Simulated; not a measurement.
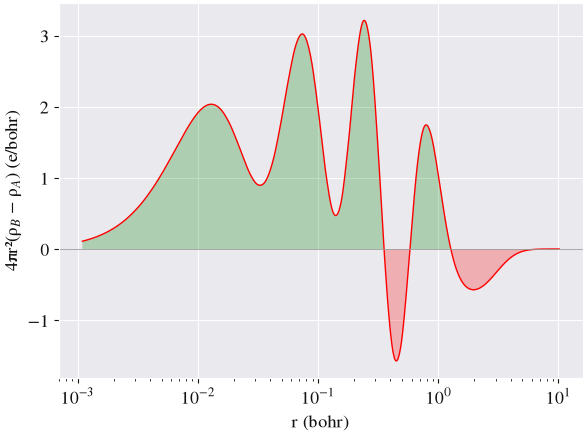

Two nuclei with the same 46 electrons, [Kr] 4d10, were computed: Ag⁺; Pd. Theory: scalar-relativistic Kohn-Sham, LB94 model potential, spin-polarised, spherical densities, finite nucleus (computed with the in-house radial solver).

The plot shows the radial density of run B less that of run A; on the logarithmic r axis, areas aren't charges.

**Which run is A and which is B? Where does the charge move?**

A is Pd; B is Ag⁺. B holds 1.3 electrons more than A where the difference is positive (most at r = 0.24 bohr) and 1.3 electrons fewer where it is negative (most at r = 0.45 bohr), with no net change. The larger nuclear charge draws every shell in.

Run times: of two timed runs behind this, the shorter took 5.1 s of wall time and the longer 5.5 s, on one thread (processor not recorded).
